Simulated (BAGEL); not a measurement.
# HF/6-31G(d) (density fitting with qzvpp-jkfit, spherical functions) run of ScNH3ClO (SMILES [NH2][Sc]([OH])[Cl])

What is the vertical ionisation energy of ScNH3ClO at HF/6-31G* (density fitting with qzvpp-jkfit, spherical functions)? 

The results are computed with BAGEL 1.2.2.

1 further run of the same task is left out (set aside as unsound or not needed). Runs told in other sessions of the task aren't counted.

## Step 1: The structure to begin with

The species is ScNH3ClO (7 atoms), meant as a singlet with charge 0. As SMILES, `[NH2][Sc]([OH])[Cl]`. The coordinates come from a PBE0-D4/def2-TZVP relaxation. This is one conformer, not always the lowest.

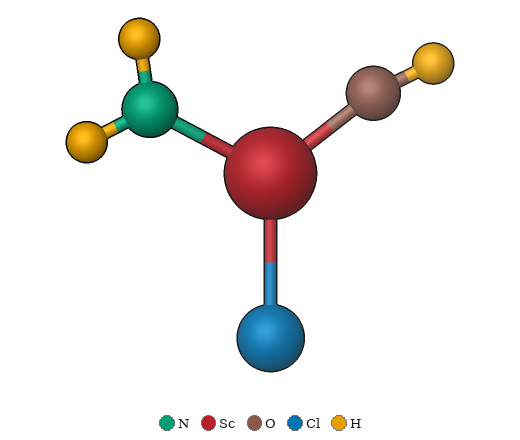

The structure, seen from a chosen angle (nitrogen teal, scandium red, oxygen brown, chlorine blue, hydrogen amber).

## Step 2: A single-point energy at HF/6-31G(d) (density fitting with qzvpp-jkfit, spherical functions)

Input file calc.json:

```json
{ "bagel": [

{
  "title": "molecule",
  "basis": "6-31gs.json",
  "df_basis": "qzvpp-jkfit",
  "angstrom": true,
  "geometry": [
    { "atom": "N", "xyz": [      -0.715800,       1.249200,      -0.062200 ] },
    { "atom": "Sc", "xyz": [      -0.029000,      -0.581900,      -0.228700 ] },
    { "atom": "O", "xyz": [       1.509800,      -0.922800,       0.742800 ] },
    { "atom": "Cl", "xyz": [      -1.189900,      -2.075800,      -1.587100 ] },
    { "atom": "H", "xyz": [      -1.543800,       1.607300,      -0.522700 ] },
    { "atom": "H", "xyz": [      -0.317500,       1.998200,       0.489000 ] },
    { "atom": "H", "xyz": [       2.286200,      -1.274100,       1.169000 ] }
  ]
},

{
  "title": "hf"
},

{
  "title": "print",
  "file": "orbitals.molden",
  "orbitals": true
}

]}
```

The basis set 6-31G* is read from a file made from the Basis Set Exchange's data (not shown).

Command:

```bash
$ BAGEL_NUM_THREADS=1 BAGEL calc.json > calc.out
```

Log:

```text
* using 1 threads per process

  ===============================================================
  ===============================================================

  *** Geometry ***

  { "atom" : "N", "xyz" : [     -1.352666,      2.360646,     -0.117541 ] },
  { "atom" : "Sc", "xyz" : [     -0.054802,     -1.099632,     -0.432180 ] },
  { "atom" : "O", "xyz" : [      2.853109,     -1.743839,      1.403689 ] },
  { "atom" : "Cl", "xyz" : [     -2.248585,     -3.922693,     -2.999184 ] },
  { "atom" : "H", "xyz" : [     -2.917359,      3.037357,     -0.987760 ] },
  { "atom" : "H", "xyz" : [     -0.599988,      3.776051,      0.924076 ] },
  { "atom" : "H", "xyz" : [      4.320292,     -2.407700,      2.209090 ] },

  Number of auxiliary basis functions:      600

  Since a DF basis is specified, we compute 2- and 3-index integrals:
    o Being stored without compression. Storage requirement is 0.036 GB

  Number of basis functions:       86
  Number of electrons      :       56

    * METHOD: MOLECULE                             0.35

  *** RHF ***

  === Nuclear Repulsion ===
   248.2390772295

      * DIIS with orbital gradients will be used.

  === RHF iteration (6-31gs.json) ===
      0      -1350.06325077          0.02492910           0.08
      1      -1350.25620068          0.01893139           0.08
      2      -1350.43860956          0.00124232           0.08
      3      -1350.43981334          0.00049267           0.08
      4      -1350.44000150          0.00017264           0.08
      5      -1350.44002470          0.00003755           0.08
      6      -1350.44002690          0.00001257           0.08
      7      -1350.44002717          0.00000268           0.08
      8      -1350.44002718          0.00000109           0.08
      9      -1350.44002718          0.00000052           0.08
     10      -1350.44002718          0.00000020           0.08
     11      -1350.44002718          0.00000007           0.08
     12      -1350.44002718          0.00000003           0.08
     13      -1350.44002718          0.00000001           0.08
     14      -1350.44002718          0.00000000           0.08
    * SCF iteration converged.

    * Permanent dipole moment:
           (   -0.776141,    -0.722525,    -0.809508) a.u.

    * METHOD: HF                                   1.36

    * METHOD: PRINT                                0.01

  ===============================================================
```

It took 1.9 s on 1 thread of Arm Neoverse V2, shared host; peak memory 0.15 GiB.

## Step 3: The doublet cation

Input file hf.json:

```json
{ "bagel" : [

{
  "title" : "molecule",
  "basis" : "6-31gs.json",
  "df_basis" : "qzvpp-jkfit",
  "angstrom" : true,
  "geometry" : [
    { "atom" : "N", "xyz" : [   -0.715800,    1.249200,   -0.062200 ] },
    { "atom" : "Sc", "xyz" : [   -0.029000,   -0.581900,   -0.228700 ] },
    { "atom" : "O", "xyz" : [    1.509800,   -0.922800,    0.742800 ] },
    { "atom" : "Cl", "xyz" : [   -1.189900,   -2.075800,   -1.587100 ] },
    { "atom" : "H", "xyz" : [   -1.543800,    1.607300,   -0.522700 ] },
    { "atom" : "H", "xyz" : [   -0.317500,    1.998200,    0.489000 ] },
    { "atom" : "H", "xyz" : [    2.286200,   -1.274100,    1.169000 ] }
  ]
},
{ "title" : "uhf", "charge" : 1, "nopen" : 1 },
{ "title" : "print", "file" : "orbitals.molden", "orbitals" : true }

]}
```

The basis set 6-31G* is read from a file made from the Basis Set Exchange's data (not shown).

Command:

```bash
$ BAGEL_NUM_THREADS=1 BAGEL hf.json > hf.out
```

Log:

```text
* using 1 threads per process

  ===============================================================
  ===============================================================

  *** Geometry ***

  { "atom" : "N", "xyz" : [     -1.352666,      2.360646,     -0.117541 ] },
  { "atom" : "Sc", "xyz" : [     -0.054802,     -1.099632,     -0.432180 ] },
  { "atom" : "O", "xyz" : [      2.853109,     -1.743839,      1.403689 ] },
  { "atom" : "Cl", "xyz" : [     -2.248585,     -3.922693,     -2.999184 ] },
  { "atom" : "H", "xyz" : [     -2.917359,      3.037357,     -0.987760 ] },
  { "atom" : "H", "xyz" : [     -0.599988,      3.776051,      0.924076 ] },
  { "atom" : "H", "xyz" : [      4.320292,     -2.407700,      2.209090 ] },

  Number of auxiliary basis functions:      600

  Since a DF basis is specified, we compute 2- and 3-index integrals:
    o Being stored without compression. Storage requirement is 0.036 GB

  Number of basis functions:       86
  Number of electrons      :       56

    * METHOD: MOLECULE                             0.35

  *** Open-shell HF ***

  === Nuclear Repulsion ===
   248.2390772295

      * DIIS with orbital gradients will be used.

  === UHF iteration (6-31gs.json) ===
      0      -1349.86665797          0.04003620           0.15
      1      -1349.98419588          0.03556174           0.15
      2      -1350.05544191          0.02525372           0.15
      3      -1350.14148803          0.00108612           0.15
      4      -1350.14183303          0.00037414           0.15
      5      -1350.14190763          0.00011583           0.15
      6      -1350.14192872          0.00003403           0.16
      7      -1350.14193375          0.00001049           0.20
      8      -1350.14193508          0.00000413           0.18
      9      -1350.14193547          0.00000197           0.20
     10      -1350.14193557          0.00000109           0.17
     11      -1350.14193561          0.00000037           0.15
     12      -1350.14193562          0.00000013           0.15
     13      -1350.14193562          0.00000005           0.15
     14      -1350.14193562          0.00000002           0.15
     15      -1350.14193562          0.00000001           0.15
    * SCF iteration converged.

    * S^2 (UHF) is 0.7574

    * Permanent dipole moment:
           (   -0.157874,    -3.502840,    -1.363816) a.u.

    * METHOD: UHF                                  2.86

    * METHOD: PRINT                                0.01

  ===============================================================
```

Run time: 3.6 s. Hardware: 1 thread of Arm Neoverse V2, shared host; peak memory 0.15 GiB.

## Step 4: Results

At HF/6-31G* (density fitting with qzvpp-jkfit, spherical functions):

| quantity | value |
| --- | --- |
| singlet ScNH3ClO: total energy | -1350.44003 Eh |
| singlet ScNH3ClO: dipole moment | 3.39 D |
| singlet ScNH3ClO: HOMO energy | -10.50 eV |
| singlet ScNH3ClO: LUMO energy | 0.97 eV |
| singlet ScNH3ClO: HOMO–LUMO gap | 11.47 eV |
| doublet cation: total energy | -1350.14194 Eh |
| doublet cation: ⟨S²⟩ | 0.757 |
| vertical ionisation energy (to the doublet cation) | 8.111 eV |

**Reading.** The vertical ionisation energy comes to 8.11 eV (187 kcal/mol). The negative HOMO energy of the first species, 10.50 eV, lies 2.39 eV above that difference.
